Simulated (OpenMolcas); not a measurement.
# COS (carbonyl sulfide), step by step

We compute a series of 15 runs (HF/def2-SVP, CASSCF(10,10)/def2-SVP, RASPT2(10,14)/def2-SVP, MC-PDFT[tBLYP](10,10)/def2-SVP, NEVPT2(10,10)/def2-SVP, MC-PDFT[tLSDA](10,10)/def2-SVP, CASPT2(10,10)/def2-SVP) of COS (carbonyl sulfide). 

Program for the calculation: OpenMolcas 26.06.

## (1) The molecule

COS has 3 atoms, charge 0, and is taken as a singlet. As SMILES, `O=C=S`. Geometry: relaxed at GFN2-xTB.

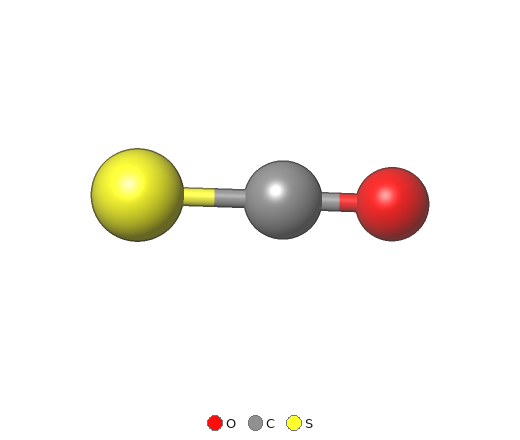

The structure, seen from a chosen angle (oxygen red, carbon grey, sulfur yellow).

## (2) A single-point energy at HF/def2-SVP (RICD fitting) (run 1)

step1.input reads:

```
&GATEWAY
BASISSET
O.def2-SVP....
O1 0.917690 0.682680 0.579560 angstrom
End of Basis
BASISSET
C.def2-SVP....
C2 0.092740 0.066300 0.058350 angstrom
End of Basis
BASISSET
S.def2-SVP....
S3 -1.010430 -0.748980 -0.637910 angstrom
End of Basis
RICD
&SEWARD
&SCF
PRORBITALS=1 2
```

Command:

```
$ export MOLCAS_MEM=1860
$ pymolcas step1.input > step1.log
```

What it wrote:

```text
--- Start Module: gateway ---

                                              &GATEWAY

                       available to each process: 1.9 GB of memory, 1 thread

++    Symmetry information:
      ---------------------

                    Character Table for C1

                             E
                    a        1  x, y, xy, Rz, z, xz, Ry, yz, Rx, I
--

++    Basis set information:
      ----------------------

      Basis set label: O.DEF2-SVP.........

      Electronic valence basis set:
      ------------------
      Associated Effective Charge   8.000000 au
      Associated Actual Charge      8.000000 au
      Nuclear Model: Point charge

      Shell  nPrim  nBasis  Cartesian Spherical Contaminant
         s       7       3        X
         p       4       2        X
         d       1       1                 X

      Basis set label: C.DEF2-SVP.........

      Electronic valence basis set:
      ------------------
      Associated Effective Charge   6.000000 au
      Associated Actual Charge      6.000000 au
      Nuclear Model: Point charge

      Shell  nPrim  nBasis  Cartesian Spherical Contaminant
[... 107 lines left out ...]
      Nuclear repulsion energy =   80.18787960
[... 43 lines left out ...]
++ Convergence information
                                   SCF        iterations: Energy and convergence statistics
[... 16 lines left out ...]
       Convergence after  12 Iterations
[... 3 lines left out ...]
 *                                             SCF/KS-DFT Program, Final results                                             *
 *                                                       Final Results                                                       *
[... 57 lines left out ...]
      Mulliken charges per centre and basis function type
      ---------------------------------------------------

                O1      C2      S3
      1s       1.9907  1.9908  1.9995
      2s       1.0982  0.9916  1.9918
      2px      0.9304  0.6754  1.9789
[... 17 lines of this table left out ...]
      N-E     -0.2234  0.3720 -0.1486

      Total electronic charge=   30.000000

      Total            charge=   -0.000000
--

++    Molecular properties:
      ---------------------

      Charge (e):
                      =   -0.0000
      Dipole Moment (debye):
      Origin of the operator (angstrom)=   -0.2754   -0.2040   -0.1738
                   X= -5.2828E-01               Y= -4.0007E-01               Z= -3.3421E-01           Total=  7.4218E-01
      Quadrupole Moment (debye*angstrom):
      Origin of the operator (angstrom)=   -0.2754   -0.2040   -0.1738
                  XX= -2.4632E+01              XY= -1.0285E+00              XZ= -8.6620E-01              YY= -2.4034E+01
                  YZ= -6.5007E-01              ZZ= -2.3809E+01
      In traceless form (debye*angstrom)
                  XX= -7.1079E-01              XY= -1.5427E+00              XZ= -1.2993E+00              YY=  1.8724E-01
                  YZ= -9.7511E-01              ZZ=  5.2355E-01
--

--- Stop Module: scf /rc=_RC_ALL_IS_WELL_ ---

.##################.
.# Happy landing! #.
.##################.

    Timing: Wall=1.41 User=1.14 System=0.21
```

Run time: 1.6 s. Hardware: 1 thread of Arm Neoverse V2, shared host; peak memory 0.081 GiB.

## (3) The vertical excitations at CASSCF(10,10)/def2-SVP (RICD fitting, 2 states averaged) (run 2)

step2.input reads:

```
* COS CASSCF
>>> EXPORT MOLCAS_PRINT=2
&GATEWAY
BasisSet
O.def2-SVP....
O1 0.917690 0.682680 0.579560 angstrom
End of Basis
BasisSet
C.def2-SVP....
C2 0.092740 0.066300 0.058350 angstrom
End of Basis
BasisSet
S.def2-SVP....
S3 -1.010430 -0.748980 -0.637910 angstrom
End of Basis
RICD
&SEWARD
&RASSCF
FileOrb
$CurrDir/step1.ScfOrb
Spin
1
Nactel
10 0 0
Inactive
10
Ras2
10
CIRoot
2 2 1
OrbListing
Nothing
OrbAppear
Compact
```

Command:

```
$ export MOLCAS_MEM=1860
$ pymolcas step2.input > step2.log
```

What it wrote:

```text
--- Start Module: gateway ---

                                              &GATEWAY

                       available to each process: 1.9 GB of memory, 1 thread

++    Symmetry information:
      ---------------------

                    Character Table for C1

                             E
                    a        1  x, y, xy, Rz, z, xz, Ry, yz, Rx, I
--

++    Basis set information:
      ----------------------

      Basis set label: O.DEF2-SVP.........

      Electronic valence basis set:
      ------------------
      Associated Effective Charge   8.000000 au
      Associated Actual Charge      8.000000 au
      Nuclear Model: Point charge

      Shell  nPrim  nBasis  Cartesian Spherical Contaminant
         s       7       3        X
         p       4       2        X
         d       1       1                 X

      Basis set label: C.DEF2-SVP.........

      Electronic valence basis set:
      ------------------
      Associated Effective Charge   6.000000 au
      Associated Actual Charge      6.000000 au
      Nuclear Model: Point charge

      Shell  nPrim  nBasis  Cartesian Spherical Contaminant
[... 176 lines left out ...]
                                         RASSCF iterations: Energy and convergence statistics
[... 16 lines left out ...]
      Convergence after 49 iterations
[... 11 lines left out ...]
      energy=    -510.200278
[... 8 lines left out ...]
      energy=    -509.986442
[... 10 lines left out ...]
      Natural orbitals and occupation numbers for root  2
[... 10 lines left out ...]
      RASSCF energy for state  2                   -509.98644250
[... 13 lines left out ...]
::    RASSCF root number  2 Total energy:   -509.98644250
[... 41 lines left out ...]
      Von Neumann Entropy (Root   2) =  1.41761
[... 23 lines left out ...]
++    Molecular properties:
      ---------------------

      Charge (e):
                      =   -0.0000
      Dipole Moment (debye):
      Origin of the operator (angstrom)=   -0.2754   -0.2040   -0.1738
                   X= -1.1134E+00               Y= -8.1127E-01               Z= -7.0177E-01           Total=  1.5461E+00
      Quadrupole Moment (debye*angstrom):
      Origin of the operator (angstrom)=   -0.2754   -0.2040   -0.1738
                  XX= -2.4235E+01              XY= -1.6932E-01              XZ= -1.9454E+00              YY= -2.4972E+01
                  YZ= -4.3239E-01              ZZ= -2.1998E+01
      In traceless form (debye*angstrom)
                  XX= -7.5034E-01              XY= -2.5399E-01              XZ= -2.9181E+00              YY= -1.8554E+00
                  YZ= -6.4859E-01              ZZ=  2.6057E+00
--

      Average orbitals are written to the RASORB file
      Natural orbitals for root   1 are written to the RASORB.1 file
      Natural orbitals for root   2 are written to the RASORB.2 file
      Spin density orbitals for root   1 are written to the SPDORB.1 file
      Spin density orbitals for root   2 are written to the SPDORB.2 file

--- Stop Module: rasscf /rc=_RC_ALL_IS_WELL_ ---
--- Module rasscf spent 20 seconds ---

.##################.
.# Happy landing! #.
.##################.

    Timing: Wall=21.59 User=20.62 System=0.70
```

Wall time 22 s (1 thread of Arm Neoverse V2, shared host); peak memory 0.083 GiB.

Runs 3 to 4 aren't shown in full; the table further down has their settings and results.

## (4) The vertical excitations at MC-PDFT[tBLYP](10,10)/def2-SVP (RICD fitting, hybrid share 0.25, 2 states averaged) (run 5)

step5.input reads:

```
&GATEWAY
BasisSet
O.def2-SVP....
O1 0.917690 0.682680 0.579560 angstrom
End of Basis
BasisSet
C.def2-SVP....
C2 0.092740 0.066300 0.058350 angstrom
End of Basis
BasisSet
S.def2-SVP....
S3 -1.010430 -0.748980 -0.637910 angstrom
End of Basis
RICD
&SEWARD
&RASSCF
FileOrb=$CurrDir/step2.RasOrb
Spin=1
Nactel=10 0 0
Inactive=10
Ras2=10
CIRoot=2 2 1
OrbListing=Nothing
OrbAppear=Compact
&MCPDFT
KSDFT=T:BLYP
Lambda=0.25
```

Command:

```
$ export MOLCAS_MEM=1860
$ pymolcas step5.input > step5.log
```

What it wrote:

```text
--- Start Module: gateway ---

                                              &GATEWAY

                       available to each process: 1.9 GB of memory, 1 thread

++    Symmetry information:
      ---------------------

                    Character Table for C1

                             E
                    a        1  x, y, xy, Rz, z, xz, Ry, yz, Rx, I
--

++    Basis set information:
      ----------------------

      Basis set label: O.DEF2-SVP.........

      Electronic valence basis set:
      ------------------
      Associated Effective Charge   8.000000 au
      Associated Actual Charge      8.000000 au
      Nuclear Model: Point charge

      Shell  nPrim  nBasis  Cartesian Spherical Contaminant
         s       7       3        X
         p       4       2        X
         d       1       1                 X

      Basis set label: C.DEF2-SVP.........

      Electronic valence basis set:
      ------------------
      Associated Effective Charge   6.000000 au
      Associated Actual Charge      6.000000 au
      Nuclear Model: Point charge

      Shell  nPrim  nBasis  Cartesian Spherical Contaminant
[... 186 lines left out ...]
      Convergence after  5 iterations
[... 12 lines left out ...]
      conf/sym  1111111111     Coeff  Weight
[... 15 lines left out ...]
      Natural orbitals and occupation numbers for root  1
[... 13 lines left out ...]
      RASSCF energy for state  2                   -509.98644198
[... 14 lines left out ...]
      Von Neumann Entropy (Root   1) =  0.52395
[... 82 lines left out ...]
      Natural orbitals for root   1 are written to the RASORB.1 file
[... 14 lines left out ...]
 ###    WARNING: Deprecation warning: KSDF should be replaced                ###
[... 112 lines left out ...]
++    MC-PDFT RESULTS, STATE 0002
[... 17 lines left out ...]
      Exchange energy scaling factor                                          1.000000
      Correlation energy scaling factor                                       1.000000

      Integrated alpha exchange energy                                      -20.351606
      Integrated beta  exchange energy                                      -18.236504
      Integrated  correlation   energy                                       -1.141232

      Nuclear Repulsion energy                                             80.18787960
      CASSCF contribution energy                                         -471.31219177
      On-top energy                                                       -39.72934120

      Information for hybrid PDFT:
      Wave function percentage (Lambda*100)                                      25.00
      Wave function energy                                               -127.49661050
      PDFT energy                                                        -383.28114972

      Total MCPDFT energy for state   2                                  -510.77776022
--

::    MCPDFT root number  1 Total energy:   -510.99373413
::    MCPDFT root number  2 Total energy:   -510.77776022

--- Stop Module: mcpdft /rc=_RC_ALL_IS_WELL_ ---

.##################.
.# Happy landing! #.
.##################.

    Timing: Wall=4.80 User=3.95 System=0.35
```

It took 5.1 s on 1 thread of Arm Neoverse V2, shared host; peak memory 0.083 GiB.

Runs 6 to 14 aren't shown in full; the table further down has their settings and results.

## (5) Energy and forces at CASSCF(10,10)/def2-SVP (RICD fitting, 2 states averaged, root 1) (run 15)

step15.input reads:

```
&GATEWAY
 BASISSET
 O.def2-SVP....
 O1 0.917690 0.682680 0.579560 angstrom
 End of Basis
 BASISSET
 C.def2-SVP....
 C2 0.092740 0.066300 0.058350 angstrom
 End of Basis
 BASISSET
 S.def2-SVP....
 S3 -1.010430 -0.748980 -0.637910 angstrom
 End of Basis
 RICD

&SEWARD

&RASSCF
 FILEORB=$CurrDir/step2.RasOrb
 SPIN=1
 NACTEL=10 0 0
 INACTIVE=10
 RAS2=10
 CIROOT=2 2 1
 RLXROOT=1
 ORBLISTING=Nothing
 ORBAPPEAR=Compact

&ALASKA
```

Command:

```
$ export MOLCAS_MEM=1860
$ pymolcas step15.input > step15.log
```

What it wrote:

```text
--- Start Module: gateway ---

                                              &GATEWAY

                       available to each process: 1.9 GB of memory, 1 thread

++    Symmetry information:
      ---------------------

                    Character Table for C1

                             E
                    a        1  x, y, xy, Rz, z, xz, Ry, yz, Rx, I
--

++    Basis set information:
      ----------------------

      Basis set label: O.DEF2-SVP.........

      Electronic valence basis set:
      ------------------
      Associated Effective Charge   8.000000 au
      Associated Actual Charge      8.000000 au
      Nuclear Model: Point charge

      Shell  nPrim  nBasis  Cartesian Spherical Contaminant
         s       7       3        X
         p       4       2        X
         d       1       1                 X

      Basis set label: C.DEF2-SVP.........

      Electronic valence basis set:
      ------------------
      Associated Effective Charge   6.000000 au
      Associated Actual Charge      6.000000 au
      Nuclear Model: Point charge

      Shell  nPrim  nBasis  Cartesian Spherical Contaminant
[... 107 lines left out ...]
      Nuclear repulsion energy =   80.18787960
[... 86 lines left out ...]
      Note: transformation to natural orbitals
[... 11 lines left out ...]
      printout of CI-coefficients larger than  0.05 for root  2
[... 11 lines left out ...]
      Natural orbitals and occupation numbers for root  2
[... 20 lines left out ...]
      Final state energy(ies):
[... 33 lines left out ...]
      Dipole Moment (debye):
[... 54 lines left out ...]
      Natural orbitals for root   2 are written to the RASORB.2 file
[... 53 lines left out ...]
     Natural orbitals are used in the last CI
[... 31 lines left out ...]
      Dipole Moment (debye):
[... 41 lines left out ...]
                     No automatic utilization of translational and rotational invariance of the energy is employed.

 RI-ERI gradients!

 **************************************************
 *              Molecular gradients               *
 **************************************************

  Irreducible representation: a
 ------------------------------------------------------------------------------------------
                              X                       Y                       Z
 ------------------------------------------------------------------------------------------
  O1               -7.65038150668929E-03   -5.25700683983388E-03   -4.79615789978105E-03
  C2               -2.62362129439662E-02   -2.01315046355427E-02   -1.66193168048340E-02
  S3                3.38865944506423E-02    2.53885114754091E-02    2.14154747046624E-02
 ------------------------------------------------------------------------------------------

--- Stop Module: alaska /rc=_RC_ALL_IS_WELL_ ---

.##################.
.# Happy landing! #.
.##################.

    Timing: Wall=9.07 User=7.74 System=1.19
```

Wall time 9.3 s (1 thread of Arm Neoverse V2, shared host); peak memory 0.083 GiB.

## (6) Overview of the runs

```csv
run,level,task,active rule,inactive,partner,energy (Eh),dipole moment (D) of the reference,wall time
1,HF/def2-SVP (RICD fitting),energy,–,–,base,-510.061489,0.74,1.6 s
2,"CASSCF(10,10)/def2-SVP (RICD fitting, 2 states averaged)",excited,frontier window,10,base,-510.200278,0.54,22 s
3,"RASPT2(10,14)/def2-SVP (RICD fitting, ipea shift 0.25 Eh, pt2 variant SS, 2 states averaged)",excited,frontier window,10,base,not converged,–,25 s
4,"CASSCF(10,10)/def2-SVP (RICD fitting, PCM tetrahydrofuran, 2 states averaged)",excited,frontier window,10,base,-510.201275,0.72,19 s
5,"MC-PDFT[tBLYP](10,10)/def2-SVP (RICD fitting, hybrid share 0.25, 2 states averaged)",excited,frontier window,10,base,-510.993734,0.54,5.1 s
6,"NEVPT2(10,10)/def2-SVP (RICD fitting, pt2 variant QD-PC-NEVPT2, 2 states averaged)",excited,frontier window,10,triplet,-510.270237,1.18,39 s
7,"CASSCF(10,10)/def2-SVP (RICD fitting, 2 states averaged)",excited,frontier window,10,base,-510.200279,0.54,7.5 s
8,"MC-PDFT[tLSDA](10,10)/def2-SVP (RICD fitting, 2 states averaged)",excited,frontier window,10,base,-509.628442,–,5.1 s
9,"CASSCF(10,10)/def2-SVP (RICD fitting)",optimise,frontier window,10,base,-510.219223,0.28,29 s
10,"CASPT2(10,10)/def2-SVP (RICD fitting, ipea shift 0.25 Eh, pt2 variant RMS, 2 states averaged)",excited,frontier window,10,base,-510.483798,0.54,22 s
11,"CASPT2(10,10)/def2-SVP (RICD fitting, ipea shift 0 Eh, pt2 variant XMS, real shift 0.3 Eh, 2 states averaged)",excited,frontier window,10,base,-510.488710,0.54,21 s
12,"CASPT2(10,10)/def2-SVP (RICD fitting, ipea shift 0.15 Eh, pt2 variant XDW, real shift 0.2 Eh, 2 states averaged)",excited,frontier window,10,rattled,-510.475699,0.15,26 s
13,"NEVPT2(10,10)/def2-SVP (RICD fitting, pt2 variant QD-PC-NEVPT2, 2 states averaged)",excited,frontier window,10,base,-510.471741,0.54,30 s
14,"CASPT2(10,10)/def2-SVP (RICD fitting, ipea shift 0.25 Eh, pt2 variant SS, 2 states averaged)",excited,frontier window,10,base,-510.483794,0.54,19 s
15,"CASSCF(10,10)/def2-SVP (RICD fitting, 2 states averaged, root 1)",gradient,frontier window,10,base,-510.200279,0.54,9.3 s
```

## (7) Summary of results

```
                                                                         quantity          value
                  run 15, CASSCF(10,10)/def2-SVP: energy of the lowest of 2 roots  -510.20028 Eh
                   run 15, CASSCF(10,10)/def2-SVP: dipole moment (CASSCF density)         0.54 D
                         run 15, CASSCF(10,10)/def2-SVP: largest force on an atom     2.440 eV/Å
run 15, CASSCF(10,10)/def2-SVP: lowest excitation energy within this active space        5.82 eV
         energy change from gas to solvent at fixed shape, CASSCF(10,10)/def2-SVP      -0.027 eV
         vertical energy of the triplet above the singlet, NEVPT2(10,10)/def2-SVP       5.483 eV
```

In words: At CASSCF(10,10)/def2-SVP: the solvent model (PCM, tetrahydrofuran) lowers the energy by 0.03 eV (−2.6 kJ/mol) at the same shape. It holds the electrostatic part alone, without cavity or dispersion terms. At NEVPT2(10,10)/def2-SVP: at this shape the triplet lies 5.48 eV (126 kcal/mol) above the singlet. All runs together took 4.7 min, the longest 39 s. 1 of the 15 runs gave no usable result.
